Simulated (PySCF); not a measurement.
# C₆H₈O: a tour of settings, part 2 of 2

PySCF 2.14.0. Atoms count from 0. The steps go on from the part before.

### 6 J couplings: PW91/def2-SVP

Job settings and geometry (Å):

```
{"job": {"kind": "j", "xc": "PW91", "basis": "def2-SVP"}, "charge": 0, "multiplicity": 1}
C     -3.260818    -0.062346    -0.439747
C     -2.046760    -0.522782    -0.144853
C     -0.841514     0.214545    -0.415272
C      0.396716    -0.211934    -0.122368
C      1.579309     0.611450    -0.414185
C      2.893170    -0.010519    -0.004511
O      1.509233     1.702629    -0.937603
H     -4.153546    -0.623609    -0.222985
H     -3.396438     0.898405    -0.908908
H     -1.928056    -1.489882     0.327042
H     -0.948101     1.185603    -0.882712
H      0.562840    -1.173610     0.342756
H      3.028042    -0.957075    -0.524172
H      3.715628     0.657432    -0.245241
H      2.885881    -0.210318     1.065191
```

Method: PW91/def2-SVP indirect spin-spin coupling, non-relativistic, gas phase.

Output:

```text
coarse grid: 12568 points
cycle   1  E = -308.0239007459  dE =  7.501e-01  |g| = 9.130e-01  |ddm| = 4.281e+00
cycle   2  E = -305.4493168344  dE =  2.575e+00  |g| = 2.743e+00  |ddm| = 3.559e+00
cycle   3  E = -307.8864455337  dE = -2.437e+00  |g| = 9.927e-01  |ddm| = 3.441e+00
cycle   4  E = -308.1950965471  dE = -3.087e-01  |g| = 2.500e-01  |ddm| = 1.263e+00
cycle   5  E = -308.1657256595  dE =  2.937e-02  |g| = 3.712e-01  |ddm| = 6.471e-01
cycle   6  E = -308.2094244119  dE = -4.370e-02  |g| = 8.964e-02  |ddm| = 5.083e-01
cycle   7  E = -308.2115060983  dE = -2.082e-03  |g| = 2.407e-02  |ddm| = 1.142e-01
cycle   8  E = -308.2115910683  dE = -8.497e-05  |g| = 1.641e-02  |ddm| = 3.838e-02
cycle   9  E = -308.2116650044  dE = -7.394e-05  |g| = 2.732e-03  |ddm| = 1.857e-02
cycle  10  E = -308.2116668061  dE = -1.802e-06  |g| = 7.491e-04  |ddm| = 3.742e-03
final grid: 121432 points
cycle  11  E = -308.2860321678  dE = -2.116e-05  |g| = 1.357e-02  |ddm| = 5.422e-02
cycle  12  E = -308.2858005983  dE =  2.316e-04  |g| = 3.498e-02  |ddm| = 5.075e-02
cycle  13  E = -308.2860678630  dE = -2.673e-04  |g| = 6.262e-03  |ddm| = 4.573e-02
cycle  14  E = -308.2860771140  dE = -9.251e-06  |g| = 4.621e-04  |ddm| = 8.866e-03
cycle  15  E = -308.2860771392  dE = -2.525e-08  |g| = 3.119e-04  |ddm| = 8.800e-04
cycle  16  E = -308.2860771681  dE = -2.890e-08  |g| = 9.207e-05  |ddm| = 4.374e-04
cycle  17  E = -308.2860771707  dE = -2.592e-09  |g| = 1.295e-05  |ddm| = 1.198e-04
cycle  18  E = -308.2860771707  dE = -3.342e-11  |g| = 4.958e-06  |ddm| = 1.731e-05
converged SCF energy = -308.2860771707

Indirect spin-spin couplings (Hz)
  i      j    bonds     total        FC       PSO       DSO        SD
  0 C    1 C    1    181.470   189.692    -8.365     0.143         -
  0 C    2 C    2     -2.394    -2.588     0.234    -0.039         -
  0 C    3 C    3     14.536    13.970     0.647    -0.081         -
  0 C    4 C    4     -1.836    -1.673    -0.119    -0.044         -
  0 C    5 C    5      0.159     0.228    -0.025    -0.043         -
  0 C    6 O    5     -1.393    -1.808     0.397     0.018         -
  0 C    7 H    1    216.006   215.427     0.010     0.569         -
  0 C    8 H    1    209.982   209.417    -0.042     0.607         -
  0 C    9 H    2     -2.985    -1.287    -1.150    -0.548         -
  0 C   10 H    3      6.064     6.210    -0.129    -0.017         -
  0 C   11 H    4     -2.353    -2.409     0.339    -0.283         -
  1 C    2 C    1    131.041   133.906    -3.091     0.227         -
  1 C    3 C    2     -0.651    -0.601    -0.033    -0.017         -
  1 C    4 C    3     10.618    10.518     0.143    -0.043         -
  1 C    5 C    4      0.547     0.551     0.036    -0.040         -
  1 C    6 O    4      1.565     1.447     0.091     0.027         -
  1 C    7 H    2     -3.087    -1.341    -1.209    -0.537         -
  1 C    8 H    2     -5.586    -3.762    -1.312    -0.512         -
  1 C    9 H    1    208.327   207.366     0.079     0.881         -
  1 C   10 H    2      1.848     2.524    -0.419    -0.257         -
  1 C   11 H    3      8.531     8.643    -0.169     0.058         -
  1 C   12 H    5     -0.175    -0.141     0.071    -0.106         -
  1 C   14 H    5     -0.179    -0.146     0.069    -0.102         -
  2 C    3 C    1    177.590   185.497    -8.123     0.216         -
  2 C    4 C    2     -0.753    -1.283     0.516     0.014         -
  2 C    5 C    3      2.496     2.258     0.307    -0.069         -
  2 C    6 O    3     -5.795    -5.147    -0.645    -0.002         -
  2 C    7 H    3     14.312    14.556     0.232    -0.476         -
  2 C    8 H    3     10.300    10.381    -0.124     0.043         -
  2 C    9 H    2      1.425     2.157    -0.475    -0.256         -
  2 C   10 H    1    210.419   209.790    -0.361     0.989         -
  2 C   11 H    2     -3.970    -2.276    -1.311    -0.382         -
  2 C   12 H    4      0.368     0.423     0.161    -0.217         -
  2 C   13 H    4      2.043     2.127     0.241    -0.325         -
  2 C   14 H    4      0.387     0.438     0.162    -0.213         -
  3 C    4 C    1    123.340   125.272    -2.233     0.301         -
  3 C    5 C    2     32.492    32.581    -0.102     0.013         -
  3 C    6 O    2     -4.075    -2.964    -1.143     0.033         -
  3 C    7 H    4     -1.302    -1.302     0.304    -0.303         -
  3 C    8 H    4     -2.244    -2.314     0.318    -0.248         -
  3 C    9 H    3      4.268     4.482    -0.271     0.058         -
  3 C   10 H    2     -4.349    -2.569    -1.476    -0.304         -
  3 C   11 H    1    208.970   208.056    -0.083     0.997         -
  3 C   12 H    3     -0.021    -0.033    -0.060     0.072         -
  3 C   13 H    3      6.348     6.483     0.283    -0.418         -
  3 C   14 H    3     -0.009    -0.024    -0.061     0.077         -
  4 C    5 C    1     92.104    93.504    -1.653     0.254         -
  4 C    6 O    1     26.308     9.672    16.728    -0.091         -
  4 C    7 H    5      0.883     0.981     0.102    -0.199         -
  4 C    8 H    5      0.614     0.704     0.016    -0.106         -
  4 C    9 H    4     -0.613    -0.603     0.148    -0.158         -
  4 C   10 H    3      6.658     6.754    -0.199     0.102         -
  4 C   11 H    2      2.723     3.244    -0.464    -0.058         -
  4 C   12 H    2     -7.195    -7.121    -0.109     0.035         -
  4 C   13 H    2     -7.071    -6.702    -0.326    -0.043         -
  4 C   14 H    2     -7.155    -7.077    -0.113     0.035         -
  5 C    6 O    2     -6.095    -8.024     1.888     0.041         -
  5 C   11 H    3     -0.135    -0.252    -0.004     0.121         -
  5 C   12 H    1    158.108   156.391     1.016     0.701         -
  5 C   13 H    1    172.880   171.426     0.768     0.687         -
  5 C   14 H    1    158.253   156.536     1.015     0.701         -
  6 O    7 H    6      0.736     0.617     0.016     0.103         -
  6 O    8 H    6      0.711     0.574     0.126     0.011         -
  6 O    9 H    5     -0.384    -0.435    -0.091     0.142         -
  6 O   10 H    4      0.533     0.869    -0.158    -0.178         -
  6 O   11 H    3     -2.282    -2.739     0.121     0.336         -
  6 O   12 H    3     -3.266    -3.838     0.310     0.263         -
  6 O   13 H    3     -1.276    -1.959     0.659     0.024         -
  6 O   14 H    3     -3.256    -3.833     0.313     0.264         -
  7 H    8 H    2     -2.647    -1.801     2.730    -3.576         -
  7 H    9 H    3      6.893     7.386     0.237    -0.730         -
  7 H   10 H    4     -1.342    -0.729     1.053    -1.667         -
  7 H   11 H    5      0.462     0.728     0.592    -0.858         -
  7 H   12 H    7     -0.245    -0.068     0.353    -0.530         -
  7 H   13 H    7     -0.173     0.053     0.469    -0.696         -
  7 H   14 H    7     -0.244    -0.070     0.347    -0.522         -
  8 H    9 H    3     10.126    11.694     1.750    -3.318         -
  8 H   10 H    4     -0.186    -0.677    -0.990     1.480         -
  8 H   11 H    5      0.338     0.720     0.815    -1.197         -
  8 H   12 H    7     -0.243    -0.062     0.359    -0.540         -
  8 H   13 H    7     -0.156     0.032     0.391    -0.579         -
  8 H   14 H    7     -0.243    -0.063     0.354    -0.534         -
  9 H   10 H    3      6.381     7.507     1.791    -2.916         -
  9 H   13 H    6     -0.243    -0.014     0.569    -0.798         -
 10 H   11 H    3      8.969    10.460     1.565    -3.056         -
 10 H   12 H    5     -0.414    -0.081     0.722    -1.055         -
 10 H   13 H    5     -0.377    -0.035     0.727    -1.069         -
 10 H   14 H    5     -0.414    -0.083     0.717    -1.048         -
 11 H   12 H    4      0.411     0.039    -0.597     0.969         -
 11 H   13 H    4      0.194     0.652     1.153    -1.611         -
 11 H   14 H    4      0.415     0.038    -0.606     0.982         -
 12 H   13 H    2    -10.870   -10.364     2.157    -2.662         -
 12 H   14 H    2    -14.159   -13.798     2.161    -2.522         -
 13 H   14 H    2    -10.813   -10.306     2.157    -2.664         -
```

Wall time 30 s (1 thread of Arm Neoverse N1, shared host); peak memory 0.5 GiB.

The basis is not made for couplings: without tight functions at the nuclei these values are rough.

Beyond four bonds or across contacts, the largest of 1 Hz or more: C0–O6 -1.4 Hz.

Couplings of 1 Hz or more over one to four bonds, nine at most for each number, with means over like pairs (isotopes 13C, 1H, 17O):

```
   pair  bonds  J (Hz)  Fermi contact (Hz)  dihedral (°)
  C0–H7      1   216.0               215.4             –
 C2–H10      1   210.4               209.8             –
  C0–H8      1   210.0               209.4             –
 C3–H11      1   209.0               208.1             –
  C1–H9      1   208.3               207.4             –
  C0–C1      1   181.5               189.7             –
  C2–C3      1   177.6               185.5             –
 C5–H12      1   163.1               161.5             –
  C1–C2      1   131.0               133.9             –
  C3–C5      2    32.5                32.6             –
H12–H13      2   -11.9               -11.5             –
 C4–H12      2    -7.1                -7.0             –
  C5–O6      2    -6.1                -8.0             –
  C1–H8      2    -5.6                -3.8             –
 C3–H10      2    -4.3                -2.6             –
  C3–O6      2    -4.1                -3.0             –
 C2–H11      2    -4.0                -2.3             –
  C1–H7      2    -3.1                -1.3             –
  C0–C3      3    14.5                14.0           179
  C2–H7      3    14.3                14.6          -179
  C1–C4      3    10.6                10.5          -179
  C2–H8      3    10.3                10.4             0
  H8–H9      3    10.1                11.7           180
H10–H11      3     9.0                10.5          -180
 C1–H11      3     8.5                 8.6             1
  H7–H9      3     6.9                 7.4             0
 C4–H10      3     6.7                 6.8             0
 C0–H11      4    -2.4                -2.4             –
  C3–H8      4    -2.2                -2.3             –
  C0–C4      4    -1.8                -1.7             –
  C1–O6      4     1.6                 1.4             –
 H7–H10      4    -1.3                -0.7             –
  C3–H7      4    -1.3                -1.3             –
```

The spin-dipole term was not solved, so all couplings lack that part.

The response was solved for the nuclei of C, H alone, so couplings that need other nuclei can be missing.

Quadrupole couplings from the field gradients of the same density:

```
atom  isotope  eQq/h (MHz)     η
  O6      17O         10.8  0.34
```

Joined with the shifts from before (revPBE/pcSseg-1, unscaled), the couplings predict the line list below for 300 MHz.

1H NMR δ 7.36 (ddd, J = 9.0, 6.4, 1.3 Hz, 1H), 6.93 (dt, J = 10.1, 6.6 Hz, 1H), 6.48 (d, J = 9.0 Hz, 1H), 6.31 (dd, J = 10.1, 2.6 Hz, 1H), 6.24 (ddd, J = 6.9, 2.6, 1.3 Hz, 1H), 2.37 (s, 3H).

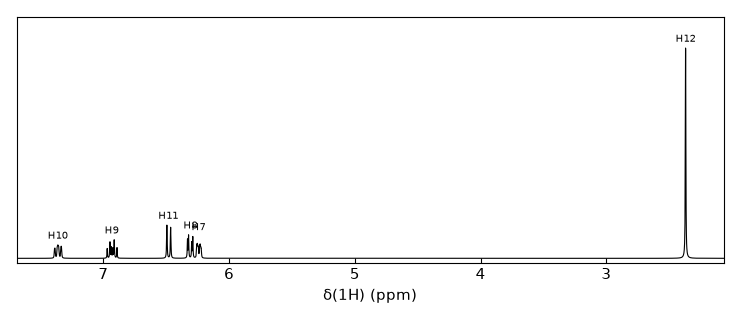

Simulated proton spectrum at 300 MHz, by exact diagonalisation of each spin system; lines 1.2 Hz wide, exchangeable protons uncoupled.

### 7 Outcome

The summary covers parts 1 to 2.

```
                                                                         quantity                                        value
                                13C shifts against TMS (revPBE/pcSseg-1, acetone)  199.5, 146.5, 142.1, 137.4, 131.7, 35.8 ppm
1H shifts against TMS (revPBE/pcSseg-1, acetone, means over atoms taken as alike)       7.36, 6.93, 6.48, 6.31, 6.24, 2.37 ppm
                                       shieldings of O (revPBE/pcSseg-1, acetone)                                O6 -241.9 ppm
                                                  lowest singlet (PBE0/def2-SVPD)                  3.46 eV (359 nm), f = 0.000
                                                                   lowest triplet                                      2.66 eV
                                    largest coupling of the table (PW91/def2-SVP)                      1J(C,H) C0–H7, 216.0 Hz
```

Single values in the summary come from the first sound run of each kind (revPBE/pcSseg-1; PBE0/def2-SVPD; PW91/def2-SVP), which need not be the best level. C4 (ketone carbonyl carbon) lies farthest downfield among carbon, at 199.5 ppm; the double bond to the heteroatom, with no lone-pair donor beside it, deshields it most. H10 (hydrogen on a β carbon of a C=C–C=O unit) lies farthest downfield among hydrogen, at 7.36 ppm; olefinic region. At revPBE/pcSseg-1: The largest span, 1128 ppm, is at O6, where the paramagnetic term is -647 ppm. The first singlet state (HOMO−1→LUMO 0.95) lies at 3.46 eV and is dark. The lowest triplet lies 0.79 eV below the lowest singlet (triplets in Tamm-Dancoff, singlets in full TDDFT). In the run at PW91/def2-SVP, the largest coupling of the table is C0–H7, 216.0 Hz, of which the Fermi-contact term gives 215.4 Hz. Couplings across rotatable bonds belong to this one conformer; where others are populated, the observed values are averages. Couplings from bases without tight functions are rough.
